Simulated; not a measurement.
# Where O sits on Ni(111)

O atoms on one face of a Ni(111) slab of four planes, one for every four atoms of the outermost plane. The atoms were relaxed with PBE. Deeper planes are drawn paler.

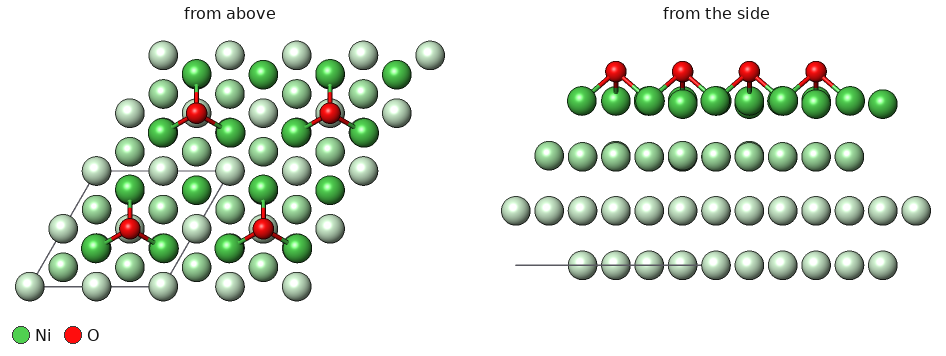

Each O sits in a hollow between three atoms, 1.12 Å above the outermost plane of Ni, with O–Ni distances of 1.83 Å. No atom of the second plane lies below it, which makes it the fcc hollow. Whether another site would be lower in energy isn't told by this run.

The run (relaxation of atoms and DOS, PBE, spin-polarised, Ni16O, 17 atoms, k-mesh 6×6×1, cutoff 420 eV) took 97 s on 4 threads of AMD EPYC 9R45 (Zen 5), shared host.
